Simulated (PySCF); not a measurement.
## Run report: C3H8BN, excited-state calculation

- system: C3H8BN, SMILES BNC1CC1
- method: TDDFT PBE0/pcJ-1, vertical, IEF-PCM dichloromethane (non-equilibrium linear response), core orbitals frozen in the response (PySCF 2.14.0)

The geometry comes from this level: GFN2-xTB. It belongs to a series of runs on one base structure; here: solvent dichloromethane; PBE0/pcJ-1; 6 states.

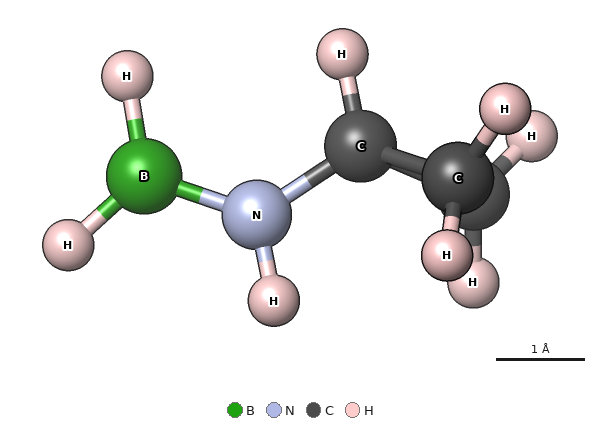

The input geometry (ball-and-stick view, seen at a tilt). Bond lengths as drawn: B–H 1.17 Å, B–N 1.38 Å, C–C 1.50 Å, C–H 1.08 Å, C–N 1.42 Å and H–N 1.01 Å.

## Input file
```
{"job": {"kind": "uv", "xc": "PBE0", "basis": "pcJ-1", "solvent": "dichloromethane", "nstates": 6, "ntriplets": 2, "tda": false}, "charge": 0, "multiplicity": 1}
B      2.290677     0.111219     0.087731
N      0.987519     0.123589    -0.361388
C     -0.193337    -0.088431     0.404802
C     -1.448985     0.668915     0.079946
C     -1.366980    -0.805197    -0.199398
H      3.149530     0.310871    -0.683170
H      2.501746    -0.095377     1.221474
H      0.776409     0.297196    -1.334571
H      0.031517    -0.272383     1.446951
H     -2.073862     1.007088     0.891583
H     -1.429551     1.344148    -0.762492
H     -1.935502    -1.480602     0.420527
H     -1.293571    -1.120550    -1.229723
```

The first line tells a small driver script what to run in PySCF; the rest is the geometry in Å.

Machine: 1 CPU thread, shared host.

Command:
```bash
OMP_NUM_THREADS=1 python <driver script> task.json out
```

## The program's output
```
coarse grid: 10368 points
cycle   1  E = -198.4346274709  dE =  5.673e-01  |g| = 3.480e-01  |ddm| = 2.744e+00
cycle   2  E = -198.4414275933  dE = -6.800e-03  |g| = 3.248e-01  |ddm| = 5.338e-01
cycle   3  E = -198.4660961690  dE = -2.467e-02  |g| = 5.664e-02  |ddm| = 2.560e-01
cycle   4  E = -198.4666433001  dE = -5.471e-04  |g| = 2.808e-02  |ddm| = 5.400e-02
cycle   5  E = -198.4668115130  dE = -1.682e-04  |g| = 7.017e-03  |ddm| = 1.984e-02
cycle   6  E = -198.4668220004  dE = -1.049e-05  |g| = 1.158e-03  |ddm| = 5.507e-03
cycle   7  E = -198.4668223376  dE = -3.372e-07  |g| = 1.301e-04  |ddm| = 1.070e-03
final grid: 98800 points
cycle   8  E = -198.4953752002  dE = -8.717e-05  |g| = 7.182e-03  |ddm| = 2.485e-02
cycle   9  E = -198.4953700794  dE =  5.121e-06  |g| = 8.832e-03  |ddm| = 1.251e-02
cycle  10  E = -198.4953882323  dE = -1.815e-05  |g| = 1.129e-03  |ddm| = 6.635e-03
cycle  11  E = -198.4953885067  dE = -2.745e-07  |g| = 3.859e-04  |ddm| = 9.456e-04
cycle  12  E = -198.4953885347  dE = -2.799e-08  |g| = 1.118e-04  |ddm| = 2.833e-04
cycle  13  E = -198.4953885378  dE = -3.121e-09  |g| = 8.293e-06  |ddm| = 9.295e-05
cycle  14  E = -198.4953885379  dE = -1.438e-11  |g| = 2.407e-06  |ddm| = 8.708e-06
```

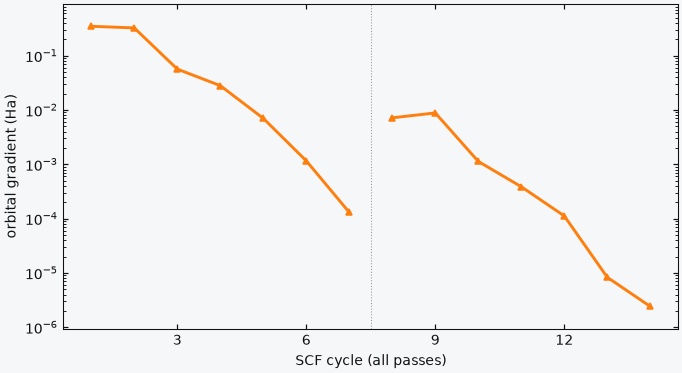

Convergence of the self-consistent field: orbital gradient against the SCF cycle. The dotted line marks the change from a coarse to the final integration grid. The first 7 cycles use a coarse grid, the final grid takes over at cycle 8, and the field converges after 14 cycles in all.

```
converged SCF energy = -198.4953885379

Static polarisability (au): isotropic 67.003, principal 52.489 60.885 87.633

Singlet excitations
state   eV       nm        f      main configurations
  1   6.4819    191.3   0.39333   H->L 0.99
  2   7.3904    167.8   0.00008   H-2->L 0.47, H-1->L 0.44, H->L+1 0.08
  3   7.4781    165.8   0.01086   H->L+1 0.90
  4   7.6550    162.0   0.00580   H->L+2 0.99
  5   7.8448    158.0   0.00040   H-1->L 0.49, H-2->L 0.49
  6   8.5066    145.8   0.00588   H->L+3 0.96

Triplet excitations (Tamm-Dancoff, eV): 4.9535 6.8248
```

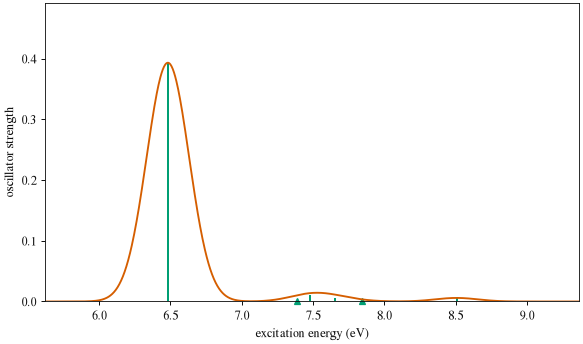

Computed excitations as sticks (degenerate states added up, dark ones marked on the axis), with a Gaussian envelope of 0.35 eV full width at half maximum, scaled to the tallest. Of the 6 states the lowest lies at 6.48 eV (f = 0.393); the strongest line is at 6.48 eV, or 191 nm (f = 0.393).

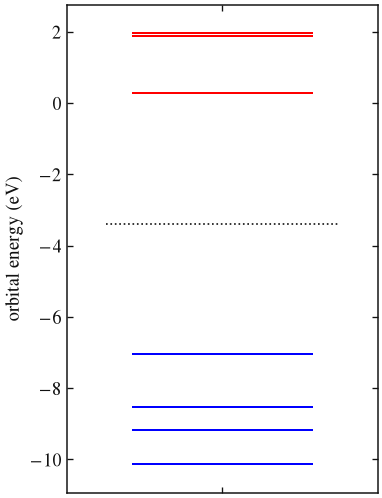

Orbital energies near the frontier; the dotted line parts filled from empty levels, and levels within 0.02 eV of each other stand side by side. Highest filled −7.05 eV, lowest empty 0.28 eV, 7.33 eV apart.

## Key numbers

| quantity | value |
| --- | --- |
| outcome | converged |
| total energy | −198.495389 hartree |
| HOMO | −7.05 eV |
| LUMO | 0.28 eV |
| dipole moment | 2.67 D |
| mean polarisability | 67.00 a.u. |
| lowest singlet excitation | 6.48 eV |
| wall time | 13 s |
| peak memory | 0.92 GiB |

## Remarks

Settings chosen away from the usual ones: solvent dichloromethane; PBE0/pcJ-1; 6 states.

Hardware used: one thread of AMD EPYC 9R14. The machine was shared with other jobs.
